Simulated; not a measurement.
# Cr on the Al site in AlP: how the atoms around it move

Cr on the Al site in AlP, a crystal with space group F4̄3m: neutral, in a supercell of 64 atoms whose total spin moment was set to 3 μB. The atoms were relaxed with PBE.

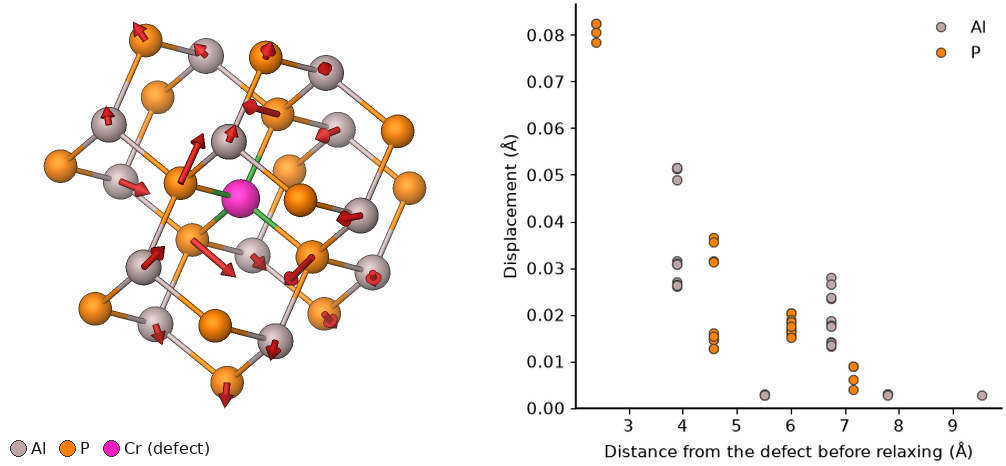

Left: the surroundings of the defect before relaxing, with arrows 18 times as long as the displacements. Right: how far each other atom moves.

The nearest neighbours of the Cr atom are four P. Their distance from it shrinks from 2.38 to 2.36 Å on average. Most of their motion is sideways. The largest displacement of another atom is 0.08 Å; beyond 5.5 Å, half the shortest distance between a defect and its periodic image, no atom moves by more than 0.03 Å.

Measured cost: 9.9 min on 1 thread of Intel Xeon Platinum 8259CL at 2.50GHz (Skylake/Cascade Lake), shared host (relaxation of atoms, PBE, spin-polarised, Al31CrP32, 64 atoms, k-mesh 1×1×1, cutoff 420 eV).
